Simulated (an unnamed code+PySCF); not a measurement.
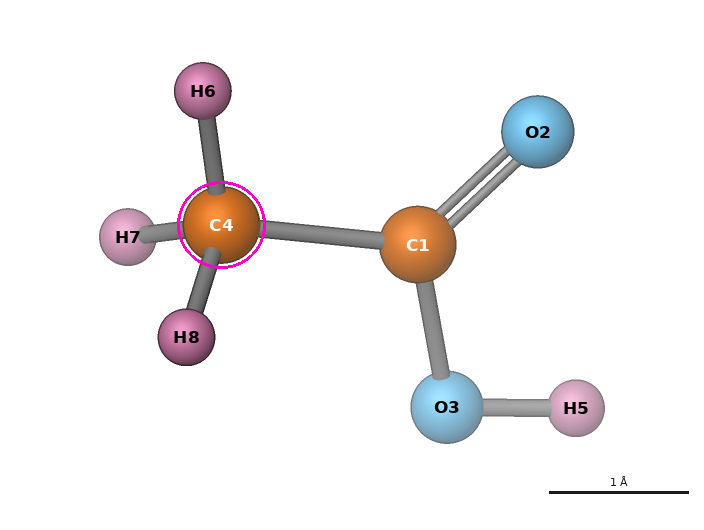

Figure made from data computed with the unnamed code+PySCF.

Orthographic view. Depth is shown by fading: the farther an atom, the more it takes the colour of the background. Geometry: a fixed input geometry, not necessarily a minimum.

> Which atoms are bonded to the circled atom?

The circled atom is C4; it is bonded to C1, H6, H7, H8.

> What is the shortest path along bonds from the circled atom to H5?

C4–C1–O3–H5, 3 bonds; through space the two are 3.18 Å apart.

> Which two atoms are farthest apart in space?

H5 and H6, 3.98 Å.

> Of C4 and H7, which is nearer the viewer?

C4; the bond to H7 points away from the viewer, so it looks shorter than its 1.10 Å.
